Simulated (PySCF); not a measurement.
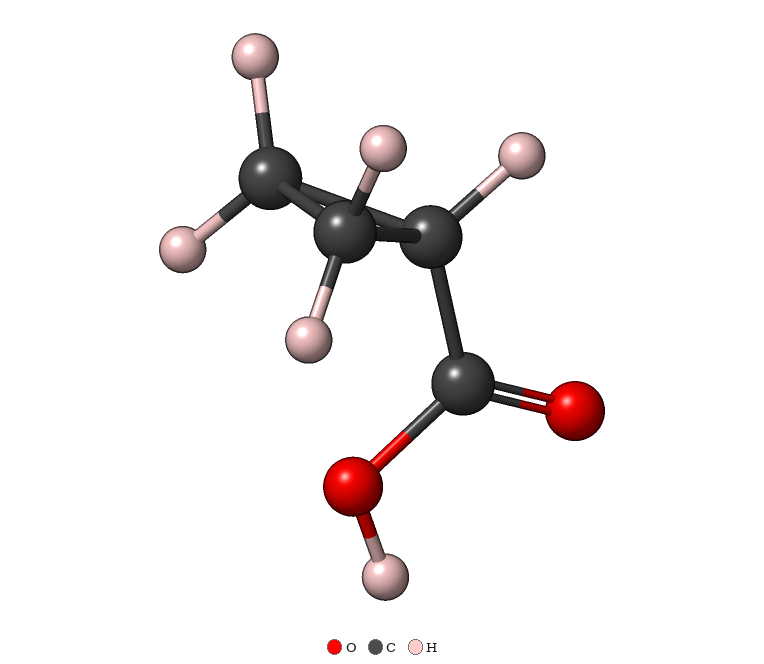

The picture comes from a calculation with PySCF.

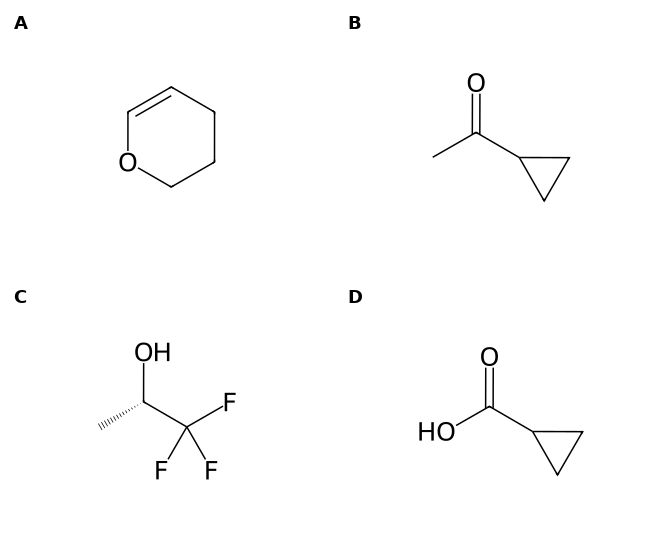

Which structural formula matches the 3D model?

D, `O=C(O)C1CC1`.

Cost: 4 timed runs behind this (inputs of 12 to 14 atoms) took 25 to 69 s of wall time each, on one thread of Arm Neoverse V1 (where recorded). Some hosts were shared with other jobs, which can slow a run.
